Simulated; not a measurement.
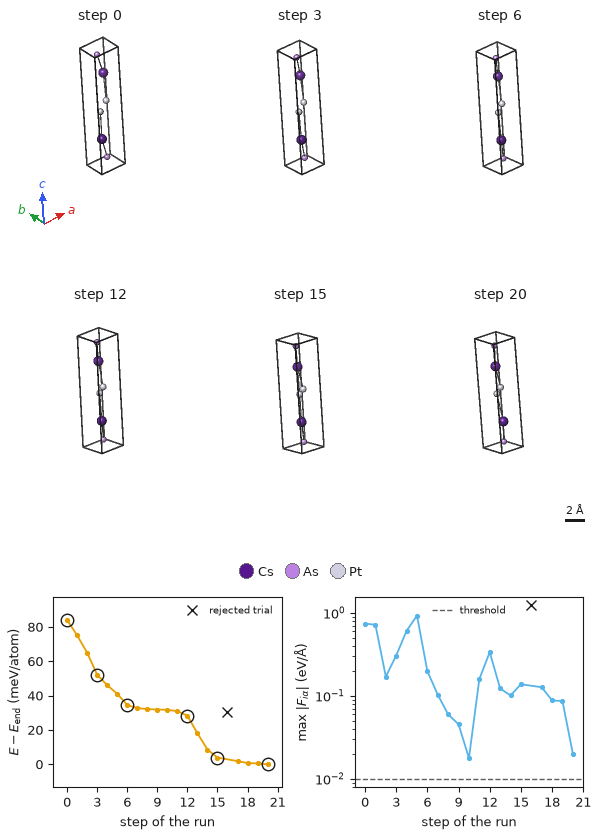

Frames of a relaxation of crystalline CsAsPt (built on the YOF-166 type type), marked on the history of the run. A ball-and-stick model of the cell of the calculation, reduced to other axes, seen slightly off an axis. Lengths and directions refer to the drawn axes.

Case: shaken.

The calculation used an electronic-structure code, DFT, PBEsol, plane waves, PAW.

Input file:
```yaml
crystal:
  lattice:
    - [2.1211193894, 1.2209865052, 12.7375329293]
    - [-2.0759704606, 1.2018165417, 12.7318869995]
    - [0.0059727891, -2.4800928164, 12.7401894256]
  atoms:
    - { symbol: Cs, position: [0.7568985129, 0.7754192631, 0.7264199034] }
    - { symbol: Cs, position: [0.2374494546, 0.2554681097, 0.2450261812] }
    - { symbol: As, position: [0.6563793777, 0.6531496041, 0.6543779612] }
    - { symbol: As, position: [0.3219435843, 0.3474526842, 0.362267718] }
    - { symbol: Pt, position: [0.1880343627, 0.1473533194, 0.1557637376] }
    - { symbol: Pt, position: [0.861116626, 0.831358625, 0.8213019922] }
kpoints:
  mp_grid: { grid: [6, 6, 6] }
hamiltonian:
  xc: pbesol
scf:
  occupations: { method: fermi_dirac, width: 0.05 }
relax:
  f_tol: 0.01
  cell: {}
  max_steps: 120
```

Run as
```bash
dft run input.yaml --threads 2 --pin off --max-ram 2211MiB --backend cpu --events-out ev --progress --plain --runs-dir out
```

Describe the path.

Answer. The run was cut off at its time limit before the relaxation converged, so the last structure is only a point on the way. The largest moves relative to the cell, 0.81 Å, are those of Cs1 and Pt5. Pt5 goes roughly along [1 3 0]. By element the largest moves are Pt 0.81 Å, Cs 0.81 Å, As 0.48 Å. The drawn cell changes as follows: a 4.197 → 3.724 Å (−11.3 %), b 4.230 → 4.432 Å (+4.8 %), c 12.956 → 12.360 Å (−4.6 %), α 80.9° → 91.7°, β 80.9° → 91.3°, γ 60.8° → 66.3°; the volume changes by −5.4 %. Some distances before and after: Cs1–Pt5 5.549 → 3.477 Å, Cs1–Pt6 5.221 → 3.546 Å, Cs2–Pt6 3.727 → 4.077 Å, As3–As4 2.677 → 2.974 Å. New near contacts form, among them: Cs1–Pt5 (5.55 → 3.48 Å), Cs1–Pt6 (5.22 → 3.55 Å). Among the angles between lasting bonds that change: Cs1–Pt5–Pt6 111.1° → 66.1°, Cs1–Pt5–Pt6 112.1° → 85.3°, Cs1–Pt5–Pt6 116.3° → 140.4°. The space group stays P1 (No. 1). The energy falls by 84.1 meV per atom in 19 accepted moves (20 points after the start). The largest force component goes from 0.74 to 0.02 eV/Å. Pressure: −0.33 GPa at the start and −0.03 GPa at the end. The line search rejected the trial step at point 16 of the run, counted from 0. From step 0 to 3: As4 moves most (0.14 Å), volume −3.1 %, energy −31.9 meV per atom. From step 3 to 6: Cs1 moves most (0.08 Å), volume −1.1 %, energy −17.7 meV per atom. From step 6 to 12: Cs1 moves most (0.29 Å), volume −2.8 %, energy −6.2 meV per atom. From step 12 to 15: Cs1 moves most (0.50 Å), volume −0.1 %, energy −24.4 meV per atom. From step 15 to 20: Cs2 moves most (0.28 Å), volume +1.6 %, energy −3.9 meV per atom.

Run time: the PBEsol relaxation behind this (6 atoms in its input) was stopped at its time limit after 25 min of wall time on 2 threads of AMD EPYC (Zen 3), with a peak memory of 1.1 GiB. The host was shared, so the time is rough. The program was a development build.
